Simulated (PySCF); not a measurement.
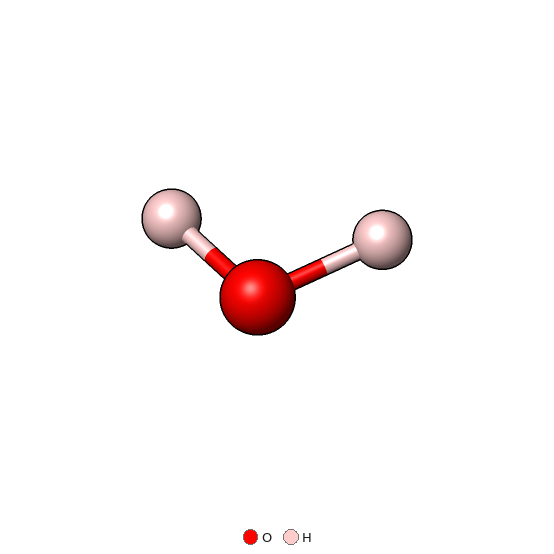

A ball-and-stick model of a molecule.

The computed structure is the end point of a PBE0-D4/def2-TZVP optimisation. No frequency run is at hand to confirm it as a minimum.

Which formula does it have?

Answer. H2O, 3 atoms: 2 hydrogen and 1 oxygen.

What is the point group of this geometry?

Answer. C2v.

Count the bonded pairs by element.

Answer. 2 O–H. Sticks follow a distance rule.

Run time: the PBE0-D4/def2-TZVP relaxation behind this (3 atoms in its input) took 7.1 s of wall time on 4 threads of Intel Xeon at 2.5 GHz. The host was shared, so the time is rough.
